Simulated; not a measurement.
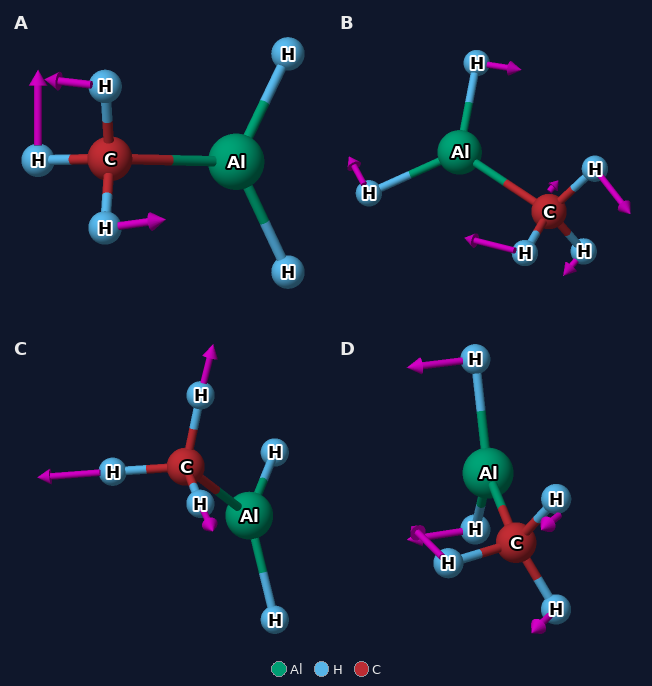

4 normal modes of one molecule or complex, as arrows. Harmonic vibrations computed with RKS PBE0-D4/def2-TZVP at a stationary point of the same level.

### Match the panels to the wavenumbers 462 cm⁻¹, 749 cm⁻¹, 1437 cm⁻¹, 3031 cm⁻¹.

A: 1437 cm⁻¹, H–C–H bending
B: 749 cm⁻¹, Al–C–H bending
C: 3031 cm⁻¹, in-phase stretching of 3 C–H bonds
D: 462 cm⁻¹, Al–C–H bending

The PBE0-D4/def2-TZVP vibrational analysis behind this (7 atoms in its input) took 29 s of wall time on 2 threads of Arm Neoverse V1. The host was shared, so the time is rough. The program was a development build.
